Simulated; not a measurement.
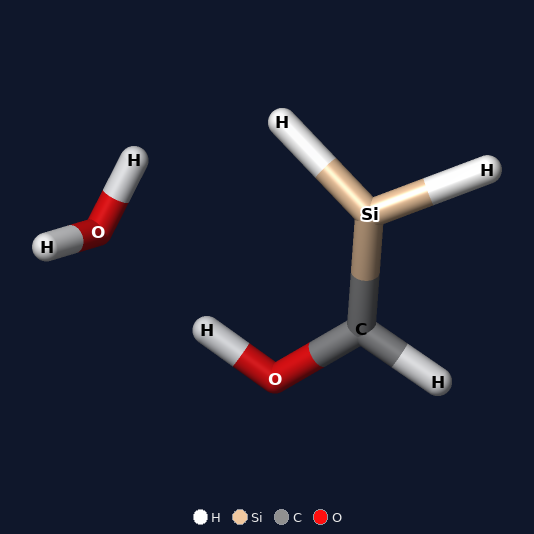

The computed structure is the end point of a PBE0-D4/def2-TZVP optimisation. Level of theory: RKS PBE0-D4/def2-TZVPP.

Computed properties:

The species is CH6O2Si.
- HOMO energy (Kohn–Sham orbital): −5.66 eV
- LUMO energy (Kohn–Sham orbital): −1.30 eV
- HOMO–LUMO gap: 4.35 eV
- dispersion correction: −13.5 kJ/mol

Run time: the PBE0-D4/def2-TZVPP run behind this (10 atoms in its input) needed 1.7 s of wall time on 4 threads of Arm Neoverse V2. The host was shared, so the time is rough. The program was a development build.
